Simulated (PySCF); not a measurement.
# Mo(NCO)4: geometry

What geometry should Mo(NCO)4 (`O=C=[N][Mo]([N]=C=O)([N]=C=O)[N]=C=O`) show?

The runs use PySCF 2.14.0; the level of theory stands in each step. All values are computed, except where a source is named. Atoms are numbered from 0 throughout.

## Step 1: Starting geometry

13 atoms, charge 0, multiplicity 3; geometry from: GFN2-xTB. The atoms were then displaced at random by about 0.03 Å, so the start is not that level's minimum.

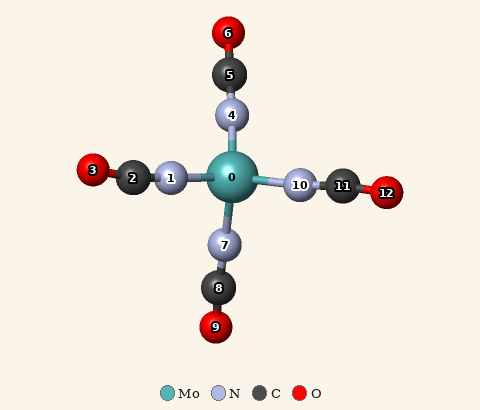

As it starts; molybdenum teal, nitrogen light blue, carbon dark grey, oxygen red, atoms numbered; sticks join atoms by distance.

## Step 2: Optimising the geometry at PBE0-D3(BJ)/def2-SVP

What the job is given:

```
{"job": {"xc": "PBE0", "basis": "def2-SVP", "d3": "d3bj", "grid": 1, "maxiter": 40, "shake": 0.03, "kind": "geom"}, "charge": 0, "multiplicity": 3}
Mo     0.059910    -0.078230     0.006580
N     -0.015490    -0.022760     1.893880
C     -0.055220    -0.020930     3.074480
O      0.108360    -0.012470     4.249660
N      1.790900    -0.016480    -0.663630
C      2.923110     0.022660    -1.027690
O      4.060790     0.006330    -1.395480
N     -0.848410     1.572110    -0.662120
C     -1.460380     2.554680    -0.990120
O     -2.004120     3.480710    -1.406090
N     -0.936120    -1.562710    -0.611150
C     -1.467170    -2.529060    -1.009130
O     -2.125520    -3.445970    -1.436990
```

Started as:

```
$ OMP_NUM_THREADS=1 python probes_run.py task.json out
```

This one command runs all jobs of the session in turn.

Log:

```text
step   0  E = -739.41803447  max force = 0.103249
step   1  E = -739.43681940  max force = 0.015518
step   2  E = -739.43815672  max force = 0.004720
step   3  E = -739.43829382  max force = 0.003029
step   4  E = -739.43835074  max force = 0.001300
step   5  E = -739.43836791  max force = 0.001294
step   6  E = -739.43836864  max force = 0.000767
step   7  E = -739.43837713  max force = 0.000540
step   8  E = -739.43838521  max force = 0.000566
step   9  E = -739.43839168  max force = 0.000586
step  10  E = -739.43839671  max force = 0.000535
step  11  E = -739.43840035  max force = 0.000560
step  12  E = -739.43840243  max force = 0.000573
step  13  E = -739.43840298  max force = 0.000567
step  14  E = -739.43840312  max force = 0.000567
step  15  E = -739.43840316  max force = 0.000566
step  16  E = -739.43840318  max force = 0.000563
step  17  E = -739.43840319  max force = 0.000565
step  18  E = -739.43840319  max force = 0.000565
step  19  E = -739.43840319  max force = 0.000562
step  20  E = -739.43840320  max force = 0.000566
step  21  E = -739.43840320  max force = 0.000565
step  22  E = -739.43840320  max force = 0.000566
step  23  E = -739.43840320  max force = 0.000564
step  24  E = -739.43840321  max force = 0.000567
step  25  E = -739.43840320  max force = 0.000566
step  26  E = -739.43840321  max force = 0.000567
step  27  E = -739.43840321  max force = 0.000565
step  28  E = -739.43840321  max force = 0.000568
step  29  E = -739.43840321  max force = 0.000567
step  30  E = -739.43840321  max force = 0.000568
step  31  E = -739.43840321  max force = 0.000565
step  32  E = -739.43840321  max force = 0.000569
step  33  E = -739.43840321  max force = 0.000568
step  34  E = -739.43840321  max force = 0.000569
step  35  E = -739.43840321  max force = 0.000566
step  36  E = -739.43840321  max force = 0.000570
step  37  E = -739.43840321  max force = 0.000569
step  38  E = -739.43840321  max force = 0.000570
step  39  E = -739.43840321  max force = 0.000570
step  40  E = -739.43840320  max force = 0.000573
optimisation not converged
```

Run time: 40 min. Hardware: 1 thread of Intel Xeon at 2.70GHz, shared host; peak memory 1.3 GiB.

The steps of the relaxation: (not every step is listed)

```csv
step,energy from step 0 (eV),largest force component (eV/Å)
0,0.0000,5.3093
1,-0.5112,0.7980
2,-0.5476,0.2427
3,-0.5513,0.1558
4,-0.5528,0.0668
5,-0.5533,0.0665
6,-0.5533,0.0394
7,-0.5536,0.0278
8,-0.5538,0.0291
10,-0.5541,0.0275
12,-0.5542,0.0295
14,-0.5543,0.0292
16,-0.5543,0.0290
18,-0.5543,0.0291
20,-0.5543,0.0291
22,-0.5543,0.0291
24,-0.5543,0.0292
26,-0.5543,0.0292
28,-0.5543,0.0292
30,-0.5543,0.0292
32,-0.5543,0.0293
34,-0.5543,0.0293
35,-0.5543,0.0291
36,-0.5543,0.0293
37,-0.5543,0.0293
38,-0.5543,0.0293
39,-0.5543,0.0293
40,-0.5543,0.0295
```

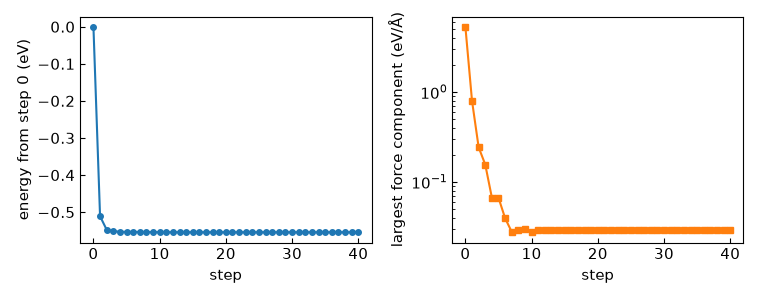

Energy and largest force along the relaxation.

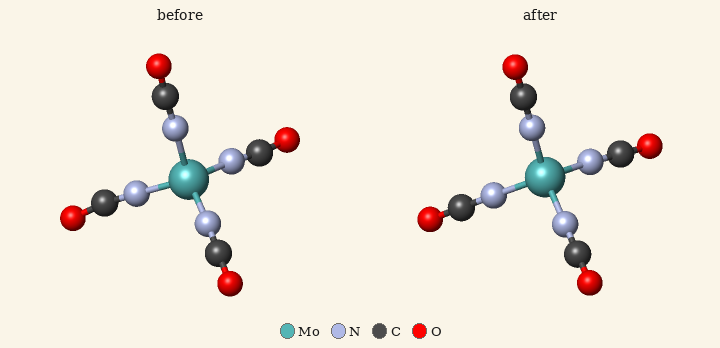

Before and after, at one scale.

Distances of close pairs at the start and the end, largest changes first:

```csv
bond,before (Å),after (Å),change (Å)
Mo0–N7,1.999,1.915,-0.084
Mo0–N4,1.857,1.913,+0.056
C11–O12,1.207,1.166,-0.041
N10–C11,1.172,1.208,+0.036
C5–O6,1.196,1.166,-0.030
N1–C2,1.181,1.208,+0.027
Mo0–N1,1.890,1.915,+0.026
Mo0–N10,1.891,1.915,+0.024
```

Final coordinates:

```xyz
13

Mo   -0.03547   -0.00025    0.02223
N    -0.00348   -0.02103    1.93714
C     0.03811   -0.03574    3.14432
O     0.07732   -0.04971    4.30939
N     1.76281   -0.01182   -0.63117
C     2.89983   -0.01657   -1.03821
O     3.99696   -0.02152   -1.43277
N    -0.91318    1.57933   -0.61238
C    -1.46692    2.58037   -1.00026
O    -1.99920    3.54607   -1.37898
N    -0.94205   -1.55321   -0.63653
C    -1.44572   -2.54599   -1.10541
O    -1.93839   -3.50205   -1.55516
```

The optimisation stopped before it met its thresholds, so this geometry is not quite a stationary point, and what follows inherits that.

```csv
at the end point,value
"rotational constants (GHz, main isotopes)","0.415, 0.412, 0.402"
dipole moment (D),0.13
⟨S²⟩,2.010
```

## Step 3: Outcome

| quantity | value |
| --- | --- |
| rotational constants (main isotopes) | 0.42, 0.41, 0.40 GHz |

In words: The start was shaken at random, so part of the energy gained undoes that. Relaxing lowered the energy by 0.554 eV in 40 steps; the close pair that moved most is Mo0–N7, from 1.999 to 1.915 Å. No frequency check was run at this level, so the end point may be a saddle.
